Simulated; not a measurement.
# 1 ML Ni on Rh(001), 2 substrate layers: exchange against strain, a fit and a prediction

How does one exchange coupling of 1 ML Ni on Rh(001), 2 substrate layers follow strain? One row of the series is withheld as a test of the fit.

Calculated with an electronic-structure code; PBEsol; plane-wave spin-polarised DFT, collinear, PAW, exchange couplings from one run's states; PAW set soft_1.

**1. Set-up**

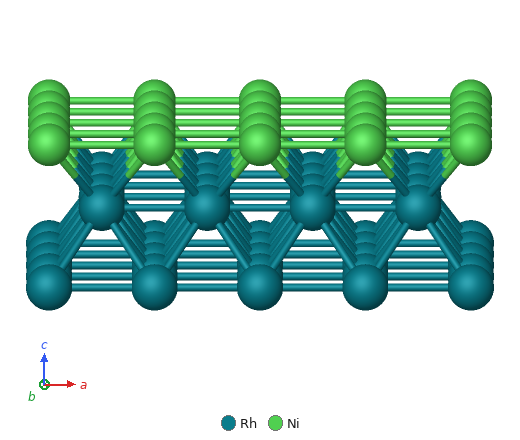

Start, viewed nearly edge on; rhodium blue, nickel green. 4×4×1 cells are drawn. Some periodic images of atoms are drawn too.

The cell holds 3 atoms: 2 Rh and 1 Ni. Its edges and angles: a = 2.684 Å, b = 2.684 Å, c = 17.649 Å, α = 90.0°, β = 90.0°, γ = 90.0°. pseudomorphic film on a typed substrate lattice, hard-sphere layer spacings, unrelaxed, 14 A of vacuum. Vacuum lies along c.

**2. The reference run**

Input file input.yaml:

```yaml
crystal:
  lattice:
    - [2.683965, 0.0, 0.0]
    - [0.0, 2.683965, 0.0]
    - [0.0, 0.0, 17.648507]
  atoms:
    - { symbol: Rh, position: [0.0, 0.0, 0.396634] }
    - { symbol: Rh, position: [0.5, 0.5, 0.50417] }
    - { symbol: Ni, position: [0.0, 0.0, 0.603366], spin: 0.6 }
magnetization:
  spin_polarized: true
kpoints:
  mp_grid: { grid: [12, 12, 1] }
  band_path:
    path: [[0.0, 0.0, 0.0], [0.0, 0.5, 0.0], [0.5, 0.5, 0.0], [0.0, 0.0, 0.0]]
    npoints: 11
hamiltonian:
  xc: pbesol
  pseudopotentials: { kind: paw, paw: { folder: soft_1 }, xc_functional: pbe }
scf:
  occupations: { method: fermi_dirac, width: 0.15 }
  lower_state_search: "off"
output:
  write_bands: true
  eigenstates:
    nscf_kmesh: { grid: [20, 20, 1] }
    top_band: c52
    exchange_couplings: { magnetic: [{ species: Ni }] }
checkpoint:
  read: ground.run
```

Command:

```console
dft run input.yaml --threads 4 --pin off --max-ram 8192MiB --backend cpu --events-out ev --progress --plain --runs-dir out
```

Numbers of over 12 decimals in the logs are rounded to 6 here.

Log:

```text
[...]
k-point 0 ↑: bands = [... 22 lower, 1.9238, 1.9238, 1.9524, 2.6559, 3.2012, 3.2988, 3.2988, 3.4649, ... 3 higher]
  k-point 1 ↑: bands = [... 22 lower, 1.7198, 1.8185, 2.0515, 2.5517, 2.8184, 3.3046, 3.4154, 3.5886, ... 3 higher]
  k-point 2 ↑: bands = [... 22 lower, 1.5360, 1.8804, 2.0419, 2.3589, 2.3782, 3.1362, 3.4421, 4.2251, ... 3 higher]
  k-point 27 ↓: bands = [... 22 lower, 3.0880, 3.1449, 3.1681, 4.1394, 4.4526, 7.2168, 7.2168, 10.8850, ... 3 higher]
[key lines of the parts left out:]
SCF converged after 3 iterations
Magnetization: 0.8052 μB (26.4026 up, 25.5974 down)
Free energy (F): -18480.149311 eV
Fermi energy:    2.927938 eV
```

It took 1.9 min on 4 threads of AMD EPYC 9R14 (Zen 4), shared host; peak memory 1.9 GiB; 7.5 min of CPU time.

The state is ferromagnetic, the couplings are taken by the formula for constrained moments, and E = −Σ J_ij e_i·e_j over ordered pairs of unit vectors. The series follows the Ni–Ni pairs at 2.68 Å that are the strongest in this run. The other runs scale the plane of the sheet and the atoms with it by 1 + ε, without relaxing, and converge the same order anew.

**3. The series**

| strain ε (%) | J (meV) | mean-field temperature (K) | largest moment (μB) | cheapest rotation on the mesh | gap |
| --- | --- | --- | --- | --- | --- |
| -4 | 1.013 | 34.0 | 0.28 | not negative | none |
| -2 | 2.42 | 81.8 | 0.45 | not negative | none |
| -1 | 3.01 | 102 | 0.51 | not negative | none |
| 0 | 3.532 | 120 | 0.57 | not negative | none |
| +1 | 3.998 | 137 | 0.61 | not negative | none |
| +2 | ? | ? | ? | ? | ? |
| +4 | 5.088 | 177 | 0.73 | not negative | none |

The cheapest rotation is the lowest energy of a small turn of the moments; a negative one marks a state that is not the lowest by its couplings. Wanted: J at strain ε = +2 %.

**4. The fit**

J is a net of several terms, and no law is assured; as a first guess try a power of the distance, |J| ∝ d^(−n), a straight line of ln|J| against ln(1 + ε): ln|J| = a + b ln(1 + ε), with n = −b.

| x = ln(1 + ε) | y = ln\|J\| | x − x̄ | y − ȳ | fit |
| --- | --- | --- | --- | --- |
| -0.04082 | 0.01292 | -0.0372 | -1.03 | 0.3381 |
| -0.02020 | 0.8838 | -0.0166 | -0.162 | 0.7305 |
| -0.01005 | 1.102 | -0.00640 | 0.0564 | 0.9237 |
| 0 | 1.262 | 0.00365 | 0.216 | 1.115 |
| 0.009950 | 1.386 | 0.0136 | 0.340 | 1.304 |
| 0.03922 | 1.627 | 0.0429 | 0.581 | 1.861 |

With x̄ = -0.003651 and ȳ = 1.046, least squares gives b = Σ(x − x̄)(y − ȳ)/Σ(x − x̄)² = 19.03 and a = ȳ − b x̄ = 1.115. At x = 0.01980 the line gives y = 1.492, so J = 4.45 meV.

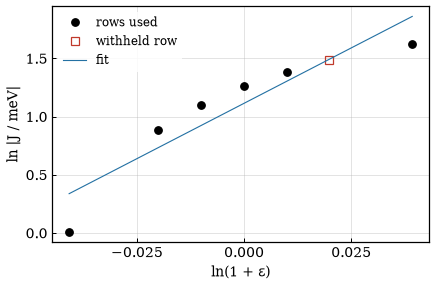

The straight-line fit, with the withheld run beside it.

**5. Results**

```
J predicted by the fit                     : 4.45 meV
J of the withheld run                      : 4.41 meV
mean-field temperature of the withheld run : 152 K
largest moment of the withheld run         : 0.655 μB
its cheapest rotation and gap              : not negative, none
```

What this shows: The fit predicts 4.45 meV, and the withheld run gave 4.41 meV: a miss of under 1 %. The line holds the rows used within 39 % of J, so this law does not describe the series. No exponent is read from so poor a fit. In 7 of the 7 runs the program gave no Tyablikov temperature (low dimensional).

**Limits.** Computed site moments are counted inside spheres whose size follows the cell. Atoms were strained with the cell and not relaxed. Temperatures are mean-field values for classical spins, which lie above the model's own transition. Against total energies, removing the moments altogether costs 5.1 meV a magnetic atom in free energy at this smearing and 17 meV at zero width, no more than the order of the 16 meV that disordering costs in the model, so a model of fixed moments is doubtful. The program's own search for lower states was off in the run that this rests on.

[Logs and program files are shortened in this print: banners, set-up blocks, solver, clock and traceback lines can be left out without a mark of their own.]

[Logs are printed without paths, hosts, clocks, repeated set-up lines and the standing remarks that a program may print on its own settings, such as how far it seeks lower states.]

[Hosts, paths, dates, database ids (printed as entryN), source tags and the programs' standing remarks are cut or masked in the printed files.]

[Where a cell is said to come from a database of computed structures, the database is the Materials Project.]
